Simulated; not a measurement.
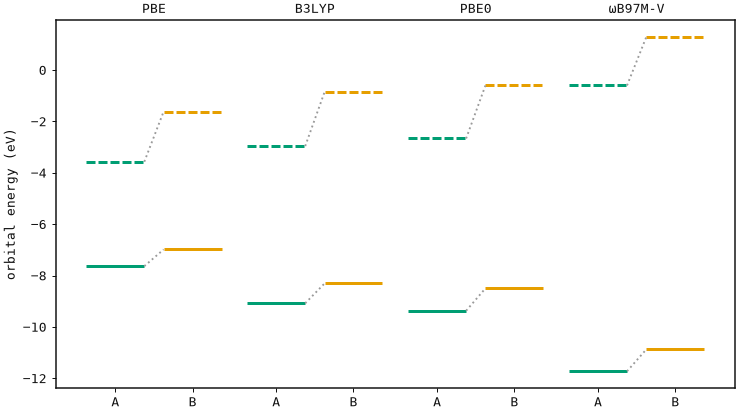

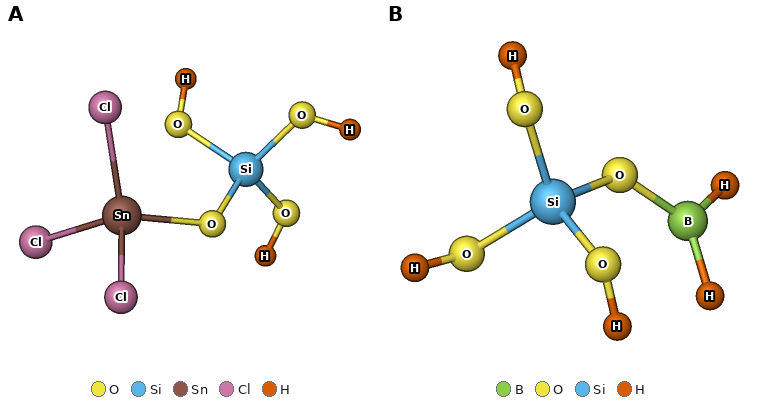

One change: A, SnSiH₃O₄Cl₃ (SMILES O[Si](O)(O)[O][Sn]([Cl])([Cl])[Cl]), becomes B, BSiH₅O₄ (SMILES BO[Si](O)(O)O). SnCl₃ (bound through Sn) on O is replaced by BH₂. HOMO (solid) and LUMO (dashed) computed in def2-TZVPP at PBE0-D4/def2-TZVP geometries, both minima by their frequencies, gas phase. Empty levels above zero depend strongly on the basis.

**What does the change do to HOMO and LUMO?**

PBE: the HOMO rises by 0.65 eV, the LUMO rises by 1.95 eV, and the separation goes from 4.07 to 5.37 eV. B3LYP: the HOMO rises by 0.77 eV, the LUMO rises by 2.10 eV, and the separation goes from 6.12 to 7.45 eV. PBE0: the HOMO rises by 0.87 eV, the LUMO rises by 2.06 eV, and the separation goes from 6.71 to 7.90 eV. ωB97M-V: the HOMO rises by 0.85 eV, the LUMO rises by 1.89 eV, and the separation goes from 11.13 to 12.16 eV.

**Do the functionals agree on the effect?**

They agree on the direction for both levels; the HOMO shift lies between 0.65 and 0.87 eV and the LUMO shift between 1.89 and 2.10 eV, while the separations themselves differ by up to 7.1 eV between functionals.

Caveats: core potentials past krypton; spin-orbit coupling is left out, and with Sn it can shift these values; one conformer of each flexible molecule.
